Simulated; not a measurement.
```xyz
21

Ga    0.2169   -1.4897    1.8886
C    -1.1637   -0.0119    1.6308
Cl   -0.0030   -3.1068    0.4271
Cl    0.1380   -2.2037    3.9228
Si    0.2369    0.3188   -0.6073
Cl    2.1214   -0.3695    1.4969
C     0.5701    2.1182   -0.3241
C    -1.4173   -0.0806   -1.3421
C     1.5460   -0.5837   -1.5508
H    -1.0647    0.9771    1.1808
H    -1.1921    0.2119    2.7048
H    -2.1125   -0.4487    1.3229
H     0.9413    2.5201   -1.2739
H     1.3418    2.2670    0.4299
H    -0.3244    2.6758   -0.0441
H    -2.2364    0.5095   -0.9343
H    -1.3336    0.1279   -2.4155
H    -1.6396   -1.1433   -1.2278
H     1.3116   -0.4405   -2.6136
H     1.5236   -1.6521   -1.3385
H     2.5395   -0.1959   -1.3328
```

A transition-state structure; geometry: PBE0-D4/def2-TZVP.

Level of theory: RKS PBE0-D4/def2-TZVPP.

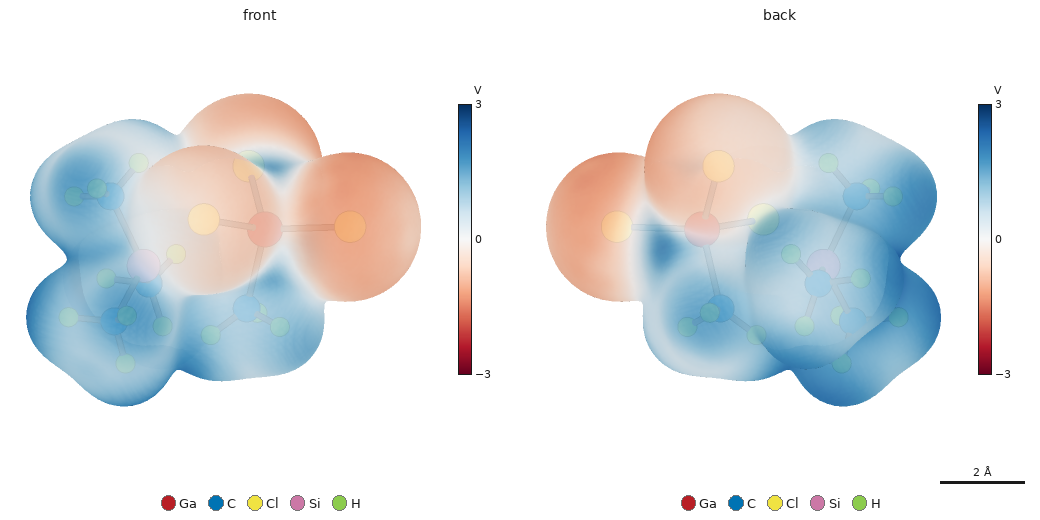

CH3Cl3Ga···C3H9Si. The molecular electrostatic potential painted on the density surface at 0.004 e/bohr³, seen from the front and from behind; the colour scale runs from red (negative) to blue (positive).

Q: Describe the electrostatic potential map.

A: The most negative region (about −1.3 V) lies over Cl4, the most positive (about +2.8 V) over Si5.

The PBE0-D4/def2-TZVPP run behind this (21 atoms in its input) needed 2.4 s of wall time on one NVIDIA H100 GPU, with 11 threads of AMD EPYC 7R13. Launch command: `dft run in.yaml --threads 11 --pin off --events-out ev --progress --plain --max-ram 120832MiB --backend cuda --devices 0, --max-vram 75GiB`. The host was shared with other jobs. The program was a development build.
